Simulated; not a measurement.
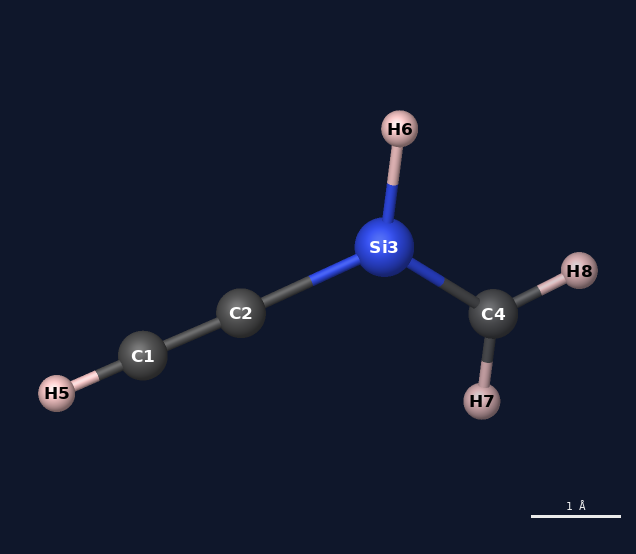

Computed geometry: PBE-D4/def2-SVP optimisation. No frequency run is at hand to confirm it as a minimum.

**Describe the coordination of atom 2.**

C2 has 2 neighbours (C1 at 1.23, Si3 at 1.81 Å); the arrangement is linear.

**How are the neighbours of atom 4 arranged?**

C4 has 3 neighbours (Si3 at 1.72, H7 at 1.10, H8 at 1.10 Å); the arrangement is trigonal planar.

**Describe the coordination of atom 1.**

C1 has 2 neighbours (C2 at 1.23, H5 at 1.08 Å); the arrangement is linear.

**Describe the coordination of atom 3.**

Si3 has 3 neighbours (C2 at 1.81, C4 at 1.72, H6 at 1.49 Å); the arrangement is trigonal planar.

Cost: the calculation behind this (8 atoms in its input) took 4.8 s of wall time on 2 threads of Arm Neoverse V2. The host was shared, so the time is rough. The program was a development build.
